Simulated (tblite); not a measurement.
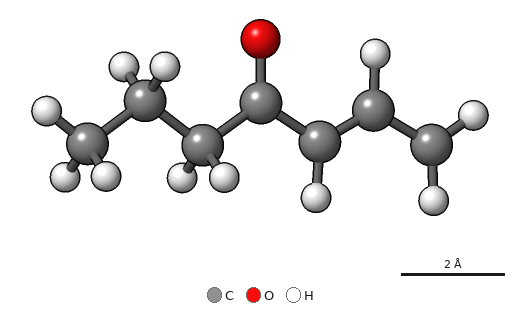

C7H11O (multiplicity 2), before the relaxation. A ball-and-stick model, seen at a tilt.

Level of theory: GFN2-xTB geometry optimisation, gas phase (tblite).

```xyz
19

C     3.4900   -0.4651   -2.1384
C     2.6709   -0.4635   -0.9584
C     1.3822   -0.1617   -0.9450
C     0.5874   -0.1748    0.3128
O     1.1127   -0.4866    1.3966
C    -0.8841    0.1872    0.1923
C    -1.6073    0.1416    1.5318
C    -3.0676    0.5167    1.3914
H     4.5360   -0.7275   -2.0626
H     3.0621   -0.2040   -3.0995
H     3.1759   -0.7436   -0.0234
H     0.8384    0.1151   -1.8494
H    -0.9466    1.2008   -0.2123
H    -1.3444   -0.5120   -0.5094
H    -1.5361   -0.8588    1.9675
H    -1.1331    0.8245    2.2587
H    -3.5749    0.4733    2.3620
H    -3.1832    1.5218    0.9925
H    -3.5881   -0.1740    0.7151
```

What does the optimiser find from here?

Answer. The atom that moves furthest after the best rigid fit is H10 (0.059 Å). By element the largest moves are H 0.059 Å, C 0.057 Å, O 0.012 Å. Some distances before and after: C1–C2 1.436 → 1.358 Å, C2–C3 1.324 → 1.394 Å, C3–C4 1.488 → 1.448 Å, C4–O5 1.244 → 1.222 Å. Bond angles that change, for instance: C3–C2–H11 119.8° → 115.7°, C1–C2–H11 115.9° → 119.9°, H9–C1–H10 120.2° → 117.1°. The energy falls by 0.264 eV in 23 geometry steps. Cost: 0.13 s on 1 thread of Arm Neoverse V2, on a shared host.

History of the run:

```tsv
step	E − E(0), eV
0	0.0000
1	-0.1890
2	-0.2406
3	-0.2506
4	-0.2547
5	-0.2571
6	-0.2580
7	-0.2597
8	-0.2605
9	-0.2613
10	-0.2621
11	-0.2628
12	-0.2633
13	-0.2636
14	-0.2637
15	-0.2639
16	-0.2640
17	-0.2641
18	-0.2641
19	-0.2642
20	-0.2642
21	-0.2642
22	-0.2642
23	-0.2643
```

The structure at the end:

```xyz
19

C     3.4543   -0.4644   -2.0936
C     2.6983   -0.4714   -0.9653
C     1.3412   -0.1546   -0.9250
C     0.5986   -0.1827    0.3177
O     1.1106   -0.4816    1.3859
C    -0.8681    0.1878    0.1912
C    -1.5970    0.1386    1.5294
C    -3.0660    0.5119    1.3873
H     4.4992   -0.7168   -2.0725
H     3.0311   -0.2049   -3.0497
H     3.1480   -0.7357   -0.0163
H     0.8227    0.1189   -1.8325
H    -0.9320    1.1917   -0.2387
H    -1.3348   -0.4994   -0.5206
H    -1.5072   -0.8670    1.9442
H    -1.1045    0.8210    2.2245
H    -3.5626    0.4724    2.3537
H    -3.1688    1.5201    0.9906
H    -3.5730   -0.1747    0.7119
```

After the run, drawn alike:

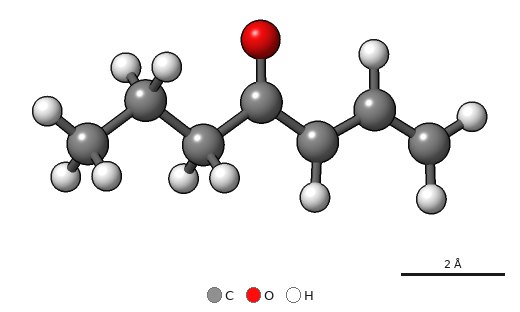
